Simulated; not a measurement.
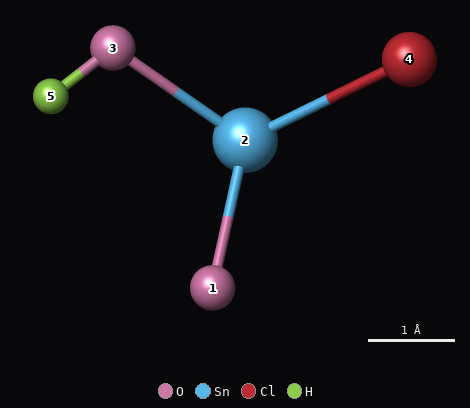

Fig. 1: The starting structure (ball-and-stick view, seen on its broad side; atoms are numbered from 1 in the order of the input). Sticks mark near contacts. Bond lengths as drawn: Cl–Sn 2.35 Å, H–O 0.96 Å and O–Sn 1.96 to 1.97 Å.

# SnHClO2: geometry relaxation

SnHClO2, computed with B3LYP/def2-SVP, RKS, core potentials def2-SVP.

Figures and captions count atoms from 1; the log counts them from 0 in places.

Input file
```yaml
crystal:
  periodic: [false, false, false]
  atoms:
    - symbol: O
      position_ang: [-0.447400, 1.400500, -0.158300]
    - symbol: Sn
      position_ang: [0.371800, -0.318200, -0.659700]
    - symbol: O
      position_ang: [1.256500, -0.847900, 1.007700]
    - symbol: Cl
      position_ang: [-1.328200, -1.877100, -1.106600]
    - symbol: H
      position_ang: [1.372100, -0.087800, 1.589200]
basis:
  gaussian: {orbitals: def2-SVP}
hamiltonian: {xc: {name: B3LYP}}
relax: {}
```

Run on 1 thread of Arm Neoverse V2, 24 GiB of memory available, shared host.

Launched with:
```bash
dft run molecule.yaml --threads 1 --pin off --max-ram 3480MiB --events-out events.jsonl --progress --plain --runs-dir runs
```

What the program printed
```
The last accepted step is kept in runs//last_step.txt (removed where the run ends without a failure and the disk answers)
Functional definition: B3LYP
  name "B3LYP"
  parameter a0 = 0.2
  parameter ax = 0.72
  parameter ac = 0.81
  exchange = (1 - a0 - ax)*slater_x + ax*b88_x + a0*exact_x
  correlation = (1 - ac)*vwn_rpa_c + ac*lyp_c
874 factors; integrals over basis functions are off by at most 2.8e-4 eV
mean field evaluation 1: about -22441.2714 eV, gradient 8.6e1 eV
mean field evaluation 2: about -22250.3838 eV, gradient 2.1e2 eV
mean field evaluation 4: about -22456.4293 eV, gradient 2.8e1 eV
mean field evaluation 8: about -22458.0009 eV, gradient 5.8e-1 eV
mean field evaluation 16: about -22458.0317 eV, gradient 6.8e-4 eV
mean field -22458.03169246 eV, -825.3174420974 hartree, gradient 9.0e-6 eV, S^2 0.000000; 0 other end points of the search recorded, 0 dependent functions left out
the calculation of the forces begins
reference -22458.03190788 eV, -825.3174500137 hartree; 28, 28 occupied and 49, 49 virtual orbitals, 874 factors
relax step   1: F+E_penalty+E_count = -22458.03169246 eV  Δ(F+E_penalty+E_count) = +0.000e0 eV  max|allowed force component| = 2.339e0 eV/Å  Δτ_max = 0.0000 Å  (34 SCF iters, accepted)
these checks for a lower state are left out or cut short: starts, cluster_reference, orbital_swaps, neighbouring_geometries, increment
874 factors; integrals over basis functions are off by at most 2.7e-4 eV
mean field -22458.57354822 eV, -825.3373549291 hartree, gradient 2.2e-5 eV, S^2 0.000000; 0 other end points of the search recorded, 0 dependent functions left out
the calculation of the forces begins
reference -22458.57376645 eV, -825.3373629489 hartree; 28, 28 occupied and 49, 49 virtual orbitals, 874 factors
relax step   2: F+E_penalty+E_count = -22458.57354822 eV  Δ(F+E_penalty+E_count) = -5.419e-1 eV  max|allowed force component| = 1.217e0 eV/Å  Δτ_max = 0.1947 Å  (42 SCF iters, accepted)
these checks for a lower state are left out or cut short: starts, cluster_reference, orbital_swaps, neighbouring_geometries, increment
874 factors; integrals over basis functions are off by at most 2.8e-4 eV
mean field evaluation 32: about -22458.8639 eV, gradient 5.7e-1 eV
mean field -22458.87022442 eV, -825.3482575786 hartree, gradient 1.7e-5 eV, S^2 0.000000; 0 other end points of the search recorded, 0 dependent functions left out
the calculation of the forces begins
reference -22458.87044184 eV, -825.3482655683 hartree; 28, 28 occupied and 49, 49 virtual orbitals, 874 factors
relax step   3: F+E_penalty+E_count = -22458.87022442 eV  Δ(F+E_penalty+E_count) = -2.967e-1 eV  max|allowed force component| = 5.405e-1 eV/Å  Δτ_max = 0.1948 Å  (38 SCF iters, accepted)
these checks for a lower state are left out or cut short: starts, cluster_reference, orbital_swaps, neighbouring_geometries, increment
874 factors; integrals over basis functions are off by at most 2.5e-4 eV
mean field -22459.01972818 eV, -825.3537517402 hartree, gradient 3.4e-5 eV, S^2 0.000000; 0 other end points of the search recorded, 0 dependent functions left out
the calculation of the forces begins
reference -22459.01994803 eV, -825.3537598195 hartree; 28, 28 occupied and 49, 49 virtual orbitals, 874 factors
relax step   4: F+E_penalty+E_count = -22459.01972818 eV  Δ(F+E_penalty+E_count) = -1.495e-1 eV  max|allowed force component| = 6.601e-1 eV/Å  Δτ_max = 0.1997 Å  (34 SCF iters, accepted)
these checks for a lower state are left out or cut short: starts, cluster_reference, orbital_swaps, neighbouring_geometries, increment
874 factors; integrals over basis functions are off by at most 1.9e-4 eV
mean field -22459.03349894 eV, -825.3542578065 hartree, gradient 1.7e-5 eV, S^2 0.000000; 0 other end points of the search recorded, 0 dependent functions left out
the calculation of the forces begins
reference -22459.03371913 eV, -825.3542658984 hartree; 28, 28 occupied and 49, 49 virtual orbitals, 874 factors
relax step   5: F+E_penalty+E_count = -22459.03349894 eV  Δ(F+E_penalty+E_count) = -1.377e-2 eV  max|allowed force component| = 1.408e0 eV/Å  Δτ_max = 0.1371 Å  (33 SCF iters, accepted)
these checks for a lower state are left out or cut short: starts, cluster_reference, orbital_swaps, neighbouring_geometries, increment
874 factors; integrals over basis functions are off by at most 1.8e-4 eV
mean field -22459.07327998 eV, -825.3557197326 hartree, gradient 1.5e-5 eV, S^2 0.000000; 0 other end points of the search recorded, 0 dependent functions left out
the calculation of the forces begins
reference -22459.07349888 eV, -825.3557277770 hartree; 28, 28 occupied and 49, 49 virtual orbitals, 874 factors
relax step   6: F+E_penalty+E_count = -22459.07327998 eV  Δ(F+E_penalty+E_count) = -3.978e-2 eV  max|allowed force component| = 1.604e-1 eV/Å  Δτ_max = 0.0511 Å  (35 SCF iters, accepted)
these checks for a lower state are left out or cut short: starts, cluster_reference, orbital_swaps, neighbouring_geometries, increment
874 factors; integrals over basis functions are off by at most 1.8e-4 eV
mean field evaluation 64: about -22459.0746 eV, gradient 3.7e-4 eV
mean field -22459.07461685 eV, -825.3557688616 hartree, gradient 9.1e-6 eV, S^2 0.000000; 0 other end points of the search recorded, 0 dependent functions left out
the calculation of the forces begins
reference -22459.07483581 eV, -825.3557769084 hartree; 28, 28 occupied and 49, 49 virtual orbitals, 874 factors
relax step   7: F+E_penalty+E_count = -22459.07461685 eV  Δ(F+E_penalty+E_count) = -1.337e-3 eV  max|allowed force component| = 2.183e-2 eV/Å  Δτ_max = 0.0088 Å  (36 SCF iters, accepted)
these checks for a lower state are left out or cut short: starts, cluster_reference, orbital_swaps, neighbouring_geometries, increment
874 factors; integrals over basis functions are off by at most 1.8e-4 eV
mean field -22459.07468999 eV, -825.3557715497 hartree, gradient 2.2e-5 eV, S^2 0.000000; 0 other end points of the search recorded, 0 dependent functions left out
the calculation of the forces begins
reference -22459.07490893 eV, -825.3557795954 hartree; 28, 28 occupied and 49, 49 virtual orbitals, 874 factors
relax step   8: F+E_penalty+E_count = -22459.07468999 eV  Δ(F+E_penalty+E_count) = -7.315e-5 eV  max|allowed force component| = 4.707e-3 eV/Å  Δτ_max = 0.0036 Å  (26 SCF iters, accepted)
```

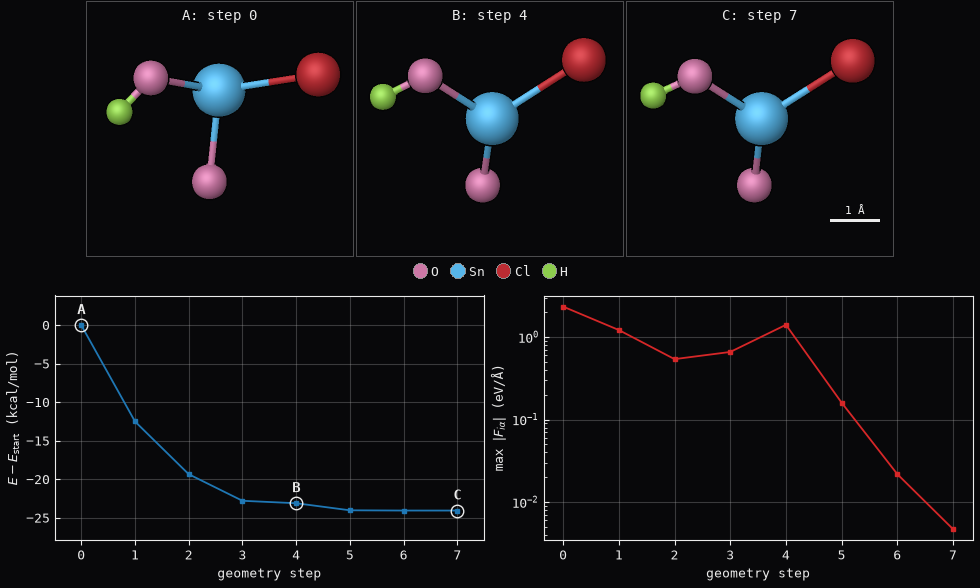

Fig. 2: Frames of the relaxation (ball-and-stick view, seen at a tilt) above the curves, on which the letters mark them (the first geometry is step 0 here and step 1 in the log).

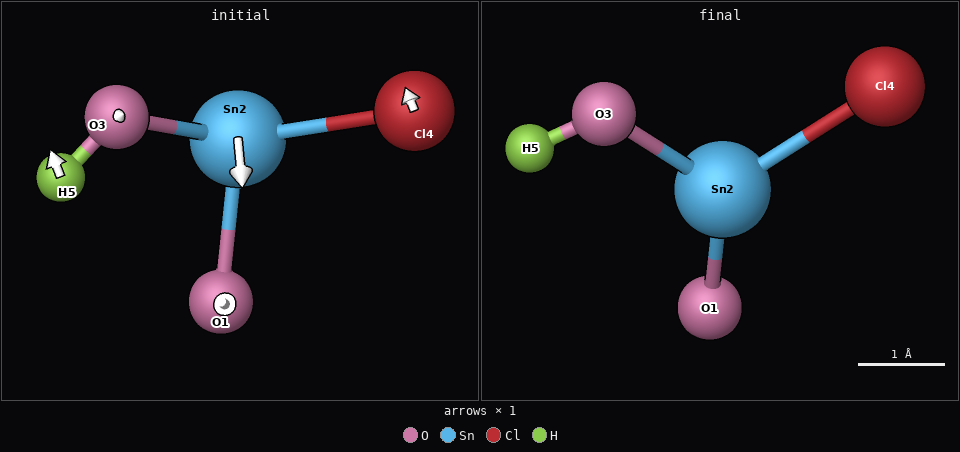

Fig. 3: Before (left) and after (right) the relaxation, at one scale (ball-and-stick view, seen at a tilt). The white arrows give the displacements, at true length. Sn2 moves most after the best rigid fit: 0.69 Å. Largest moves by element: Sn 0.69 Å, O 0.44 Å, H 0.36 Å, Cl 0.31 Å. Among the contacts that change: O1–Sn2 1.969 → 1.851 Å, Sn2–O3 1.960 → 1.980 Å, O3–H5 0.964 → 0.971 Å, Sn2–Cl4 2.349 → 2.344 Å. Among the angles that change: O1–Sn2–O3 101.9° → 130.0°, O1–Sn2–Cl4 109.1° → 129.6°, O3–Sn2–Cl4 108.0° → 100.4°. Over 7 geometry steps the energy falls by 24.1 kcal/mol. Largest force component: 2.3 eV/Å at the start, 0.0047 eV/Å at the end. (Atoms are counted from 1 in the order of the input.)

```
874 factors; integrals over basis functions are off by at most 1.8e-4 eV
mean field -22459.07468999 eV, -825.3557715497 hartree, gradient 2.2e-5 eV, S^2 0.000000; 1 other end points of the search recorded, 0 dependent functions left out
the calculation of the forces begins
reference -22459.07490893 eV, -825.3557795954 hartree; 28, 28 occupied and 49, 49 virtual orbitals, 874 factors
Total energy: -22459.07490893 eV, -825.3557795954 hartree
Atom 0 at    -0.450848     1.676568    -0.500021 Å, force    -0.000408     0.000112     0.000242 eV/Å
Atom 1 at    -0.103878    -0.117668    -0.203034 Å, force    -0.000010     0.003638    -0.001134 eV/Å
Atom 2 at     1.177923    -0.977434     1.037070 Å, force    -0.000309     0.004275     0.001298 eV/Å
Atom 3 at    -1.063565    -2.009673    -1.199207 Å, force    -0.000527    -0.003318    -0.000580 eV/Å
Atom 4 at     1.665167    -0.302292     1.537492 Å, force     0.001254    -0.004707     0.000175 eV/Å
Dipole moment:     0.285003    -0.178655     0.278286 e Å
```

Trajectory as extended XYZ (Å, eV, eV/Å), 8 frames, from step=1 to step=8
```
5
Properties=species:S:1:pos:R:3:forces:R:3 step=1 energy=-22458.03169
O    -0.4474    1.4005   -0.1583    0.9780  -1.1011  -1.0588
Sn    0.3718   -0.3182   -0.6597   -1.8804   2.3393   1.1765
O     1.2565   -0.8479    1.0077    0.6596  -1.2261   0.1694
Cl   -1.3282   -1.8771   -1.1066    0.2232  -0.4381  -0.2979
H     1.3721   -0.0878    1.5892    0.0196   0.4259   0.0108
5
Properties=species:S:1:pos:R:3:forces:R:3 step=2 energy=-22458.57355
O    -0.4271    1.5110   -0.2442    0.5589  -0.7328  -0.6099
Sn    0.2344   -0.2524   -0.5386   -1.2173   1.0318   1.0455
O     1.2968   -0.9030    1.0185    0.0947  -0.4056  -0.3390
Cl   -1.2926   -1.9607   -1.1510    0.4548   0.0069  -0.1240
H     1.4133   -0.1254    1.5876    0.1089   0.0997   0.0274
5
Properties=species:S:1:pos:R:3:forces:R:3 step=3 energy=-22458.87022
O    -0.3978    1.5653   -0.3202    0.0185   0.4436  -0.2813
Sn    0.1013   -0.2102   -0.4027   -0.5405  -0.3428   0.3896
O     1.3081   -0.9337    1.0008   -0.0152   0.0619  -0.0570
Cl   -1.2345   -1.9961   -1.1807    0.3377   0.0681  -0.0408
H     1.4476   -0.1559    1.5751    0.1995  -0.2308  -0.0105
5
Properties=species:S:1:pos:R:3:forces:R:3 step=4 energy=-22459.01973
O    -0.3957    1.6544   -0.4170    0.1134  -0.6601  -0.0507
Sn   -0.0465   -0.1812   -0.2716   -0.1763   0.5548   0.1470
O     1.2770   -0.9635    1.0012   -0.0949   0.5613   0.1811
Cl   -1.1588   -2.0314   -1.2154    0.1794   0.1089   0.0595
H     1.5488   -0.2087    1.5750   -0.0215  -0.5649  -0.3370
5
Properties=species:S:1:pos:R:3:forces:R:3 step=5 energy=-22459.03350
O    -0.4231    1.6813   -0.4756    0.0096  -0.2047   0.0185
Sn   -0.1160   -0.1300   -0.2002    0.0252  -0.0710  -0.0132
O     1.1708   -0.9994    1.0490    0.6654   1.4081   0.6216
Cl   -1.0723   -2.0285   -1.2197    0.0583   0.1590   0.0775
H     1.6654   -0.2539    1.5189   -0.7585  -1.2914  -0.7045
5
Properties=species:S:1:pos:R:3:forces:R:3 step=6 energy=-22459.07328
O    -0.4548    1.6805   -0.5038    0.0177  -0.0414   0.0173
Sn   -0.1017   -0.1125   -0.1992    0.0119  -0.0889   0.0067
O     1.1784   -0.9856    1.0427   -0.1603  -0.0054  -0.1604
Cl   -1.0599   -2.0094   -1.1977    0.0157   0.0467   0.0186
H     1.6628   -0.3036    1.5303    0.1150   0.0891   0.1179
5
Properties=species:S:1:pos:R:3:forces:R:3 step=7 energy=-22459.07462
O    -0.4500    1.6753   -0.4988    0.0001   0.0043  -0.0005
Sn   -0.1028   -0.1189   -0.2026   -0.0072  -0.0218  -0.0059
O     1.1785   -0.9780    1.0395   -0.0119   0.0133  -0.0124
Cl   -1.0657   -2.0097   -1.2017    0.0108   0.0126   0.0106
H     1.6648   -0.2991    1.5358    0.0082  -0.0084   0.0082
5
Properties=species:S:1:pos:R:3:forces:R:3 step=8 energy=-22459.07469
O    -0.4508    1.6766   -0.5000   -0.0004   0.0001   0.0002
Sn   -0.1039   -0.1177   -0.2030    0.0000   0.0036  -0.0011
O     1.1779   -0.9774    1.0371   -0.0003   0.0043   0.0013
Cl   -1.0636   -2.0097   -1.1992   -0.0005  -0.0033  -0.0006
H     1.6652   -0.3023    1.5375    0.0013  -0.0047   0.0002
```

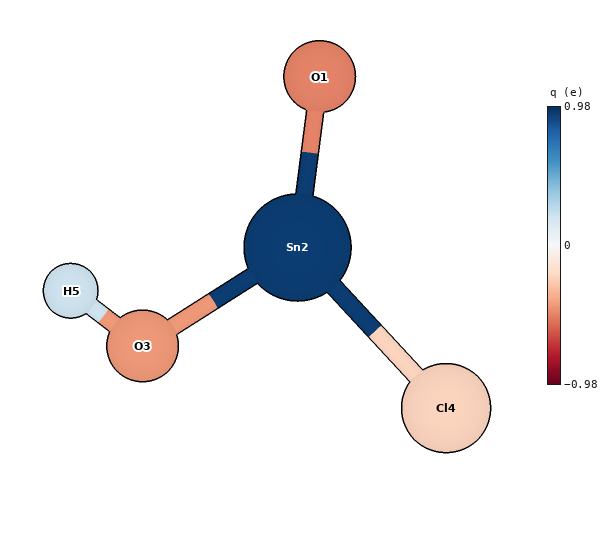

Fig. 4: Mulliken charges, as the colour of each atom (ball-and-stick view, seen at a tilt; atoms are numbered from 1 in the order of the input). By element: O −0.48 to −0.42, Sn +0.93, Cl −0.22 and H +0.20 e.

Summary

- outcome: converged
- total energy: −825.355780 hartree
- basis functions: 77
- largest force: 0.005 eV/Å
- SCF solution under orbital rotations: stable
- dipole moment: 2.10 D
- wall time: 30 s
- peak memory: 0.16 GiB
